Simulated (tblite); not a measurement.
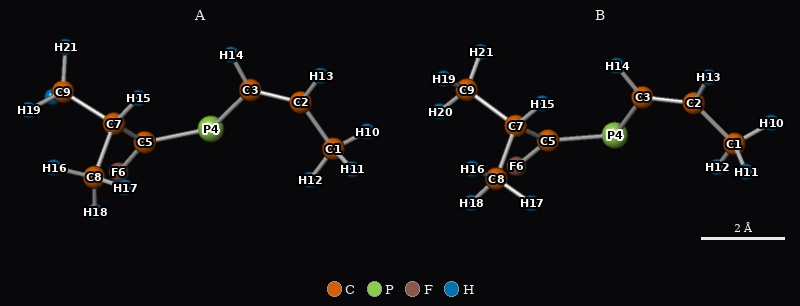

Two geometries of C$_{7}$H$_{12}$FP, drawn at one scale. One is the start of a relaxation, the other its converged end. A ball-and-stick model, seen face on.

Method: GFN2-xTB geometry optimisation, gas phase in tblite. 

### Which one is relaxed?

Structure B is the relaxed one. H19 moves most after the best rigid fit: 0.89 Å. Largest moves by element: H 0.89 Å, P 0.28 Å, C 0.26 Å, F 0.15 Å. Among the contacts that change: C9–H19 1.128 → 1.087 Å, C2–H13 1.119 → 1.084 Å, C9–H21 1.117 → 1.088 Å, C2–C3 1.304 → 1.330 Å. Among the angles between lasting bonds that change: C3–P4–C5 120.2° → 101.7°, P4–C5–C7 123.7° → 134.1°, F6–C5–C7 120.7° → 112.0°. Groups turn about C7–C9 by about 45°, C7–C8 by about 35°. Over 98 geometry steps the energy falls by 1.121 eV.

Time and hardware: the GFN2-xTB geometry optimisation behind this (21 atoms in its input) took 0.82 s on one thread of Arm Neoverse V1, with a peak memory of 0.18 GiB. The host was shared with other jobs.
